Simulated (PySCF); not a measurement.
**Excited-state calculation, with input and output: C5H7F**

C5H7F, computed with TDDFT PBE0/def2-SVPD, vertical, gas phase, core orbitals frozen in the response (PySCF 2.14.0).

The geometry comes from this level: PBE0-D3(BJ)/def2-SVP.

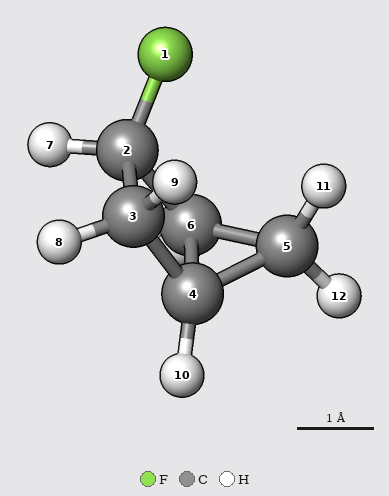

**Figure 1.** The input geometry (ball-and-stick view, seen at a tilt; atoms are numbered from 1 in the order of the input). Bond lengths as drawn: C–C 1.49 to 1.54 Å, C–F 1.37 Å and C–H 1.09 to 1.10 Å.

The input
```
{"job": {"kind": "uv", "xc": "PBE0", "basis": "def2-SVPD", "ip": true}, "charge": 0, "multiplicity": 1}
F      0.816410     1.730834    -0.992708
C      0.690646     0.749871    -0.042961
C      0.733267    -0.705235    -0.558245
C     -0.632674    -0.925852     0.082855
C     -1.616791     0.011829    -0.529176
C     -0.693558     0.535292     0.524538
H      1.439664     0.939927     0.742636
H      1.553133    -1.292284    -0.121995
H      0.762349    -0.805573    -1.654979
H     -0.934535    -1.808467     0.650560
H     -1.497327     0.332915    -1.570105
H     -2.654572    -0.107973    -0.208427
H     -1.063019     0.962570     1.459891
```

The first line tells a small driver script what to run in PySCF; the rest is the geometry in Å.

Hardware: 1 CPU thread, shared host.

Launch command:
```bash
OMP_NUM_THREADS=1 python <driver script> task.json out
```

What the program printed
```
coarse grid: 10856 points
cycle   1  E = -293.9166681732  dE =  8.802e-01  |g| = 4.541e-01  |ddm| = 5.221e+00
cycle   2  E = -293.8940946515  dE =  2.257e-02  |g| = 6.051e-01  |ddm| = 1.126e+00
cycle   3  E = -293.9593216437  dE = -6.523e-02  |g| = 5.241e-02  |ddm| = 6.041e-01
cycle   4  E = -293.9596692720  dE = -3.476e-04  |g| = 3.002e-02  |ddm| = 9.155e-02
cycle   5  E = -293.9598691419  dE = -1.999e-04  |g| = 4.023e-03  |ddm| = 4.588e-02
cycle   6  E = -293.9598723672  dE = -3.225e-06  |g| = 1.087e-03  |ddm| = 1.256e-02
final grid: 105248 points
cycle   7  E = -294.0024294551  dE = -3.208e-05  |g| = 8.241e-03  |ddm| = 1.254e-01
cycle   8  E = -294.0024158697  dE =  1.359e-05  |g| = 1.159e-02  |ddm| = 2.532e-02
cycle   9  E = -294.0024461279  dE = -3.026e-05  |g| = 9.166e-04  |ddm| = 1.456e-02
cycle  10  E = -294.0024462775  dE = -1.496e-07  |g| = 2.376e-04  |ddm| = 1.302e-03
cycle  11  E = -294.0024462873  dE = -9.758e-09  |g| = 3.933e-05  |ddm| = 5.354e-04
cycle  12  E = -294.0024462876  dE = -3.199e-10  |g| = 1.369e-05  |ddm| = 1.379e-04
```

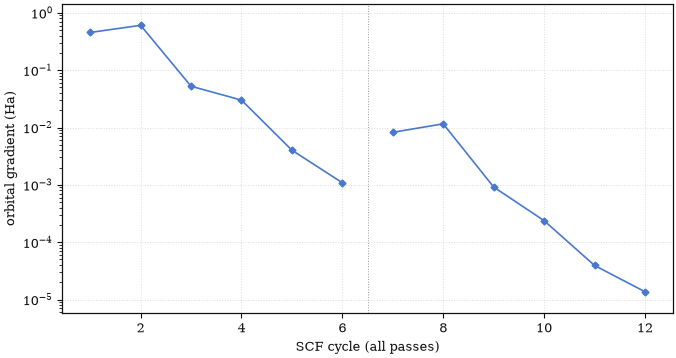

**Figure 2.** Convergence of the self-consistent field: orbital gradient against the SCF cycle. The dotted line marks the change from a coarse to the final integration grid. The first 6 cycles use a coarse grid, the final grid takes over at cycle 7, and the field converges after 12 cycles in all.

```
converged SCF energy = -294.0024462876

Static polarisability (au): isotropic 54.740, principal 51.295 54.575 58.350

Singlet excitations
state   eV       nm        f      main configurations
  1   7.4235    167.0   0.00124   H->L 0.98
  2   7.8793    157.4   0.01915   H->L+1 0.98
  3   8.0682    153.7   0.00443   H-1->L 0.96
  4   8.1778    151.6   0.04088   H->L+2 0.97
  5   8.2565    150.2   0.00911   H->L+3 0.94
  6   8.4985    145.9   0.01266   H-1->L+1 0.95
  7   8.6526    143.3   0.01083   H-2->L 0.88
  8   8.7517    141.7   0.01349   H-1->L+2 0.95
  9   8.8485    140.1   0.01346   H-1->L+3 0.81, H-3->L 0.10
 10   9.0206    137.4   0.04957   H->L+4 0.68, H-2->L+1 0.20

Triplet excitations (Tamm-Dancoff, eV): 7.2610 7.4202 7.8438 7.9693
Vertical ionisation energy (delta-SCF) = 10.0001 eV
```

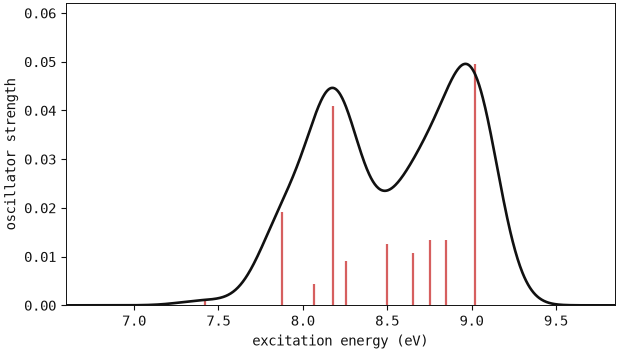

**Figure 3.** Computed excitations as sticks (degenerate states added up, dark ones marked on the axis), with a Gaussian envelope of 0.35 eV full width at half maximum, scaled to the tallest. Of the 10 states the lowest lies at 7.42 eV (f = 0.001); the strongest line is at 9.02 eV, or 137 nm (f = 0.050).

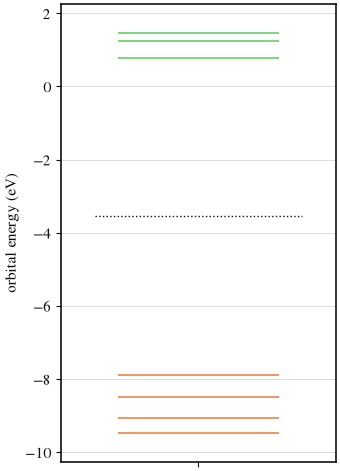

**Figure 4.** Orbital energies near the frontier; the dotted line parts filled from empty levels, and levels within 0.02 eV of each other stand side by side. Highest filled −7.88 eV, lowest empty 0.79 eV, 8.67 eV apart.

Summary

- outcome: converged
- total energy: −294.002446 hartree
- HOMO: −7.88 eV
- LUMO: 0.79 eV
- dipole moment: 2.08 D
- mean polarisability: 54.74 a.u.
- vertical ionisation energy: 10.00 eV
- lowest singlet excitation: 7.42 eV
- wall time: 3.9 min
- peak memory: 0.79 GiB

Hardware: one thread of Arm Neoverse N1. The machine was shared with other jobs.
